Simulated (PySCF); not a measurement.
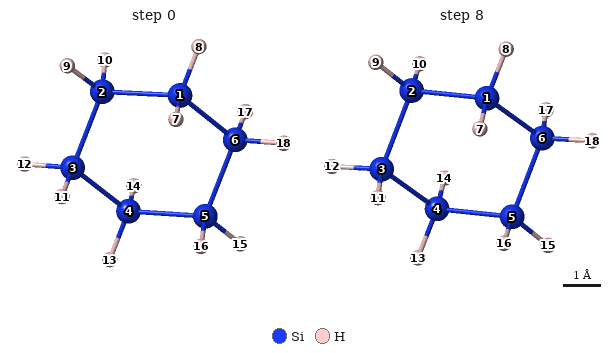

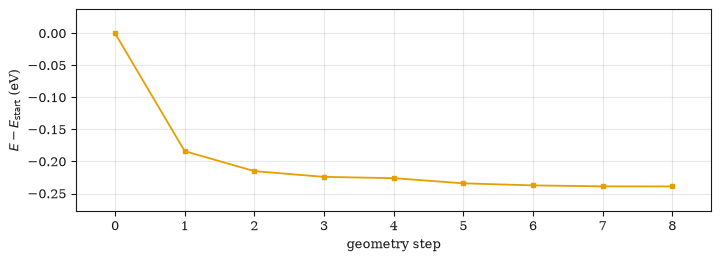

First and last geometry of a relaxation of Si₆H₁₂, with the history of the run. A ball-and-stick model, seen at a tilt.

The start comes from GFN2-xTB.

Level of theory: PySCF 2.14.0, density-fitted response routines, PBE0-D3(BJ)/def2-SVP geometry optimisation, gas phase. 

Q: Read the history and describe the run.

A: It converged. The largest move after the best rigid fit is that of H10, 0.29 Å. Largest moves by element: H 0.29 Å, Si 0.11 Å. Among the contacts that change: Si1–H7 1.473 → 1.498 Å, Si1–Si2 2.328 → 2.347 Å. Among the angles between lasting bonds that change: H7–Si1–H8 103.3° → 108.6°, Si2–Si1–Si6 112.9° → 108.6°, Si3–Si4–Si5 112.5° → 108.4°. After 8 geometry steps the energy has fallen by 0.239 eV. Cost: 2.1 min on 1 thread of Arm Neoverse V2, on a shared host.

```tsv
step	E − E(0), eV
0	0.0000
1	-0.1839
2	-0.2151
3	-0.2240
4	-0.2260
5	-0.2341
6	-0.2373
7	-0.2388
8	-0.2390
```
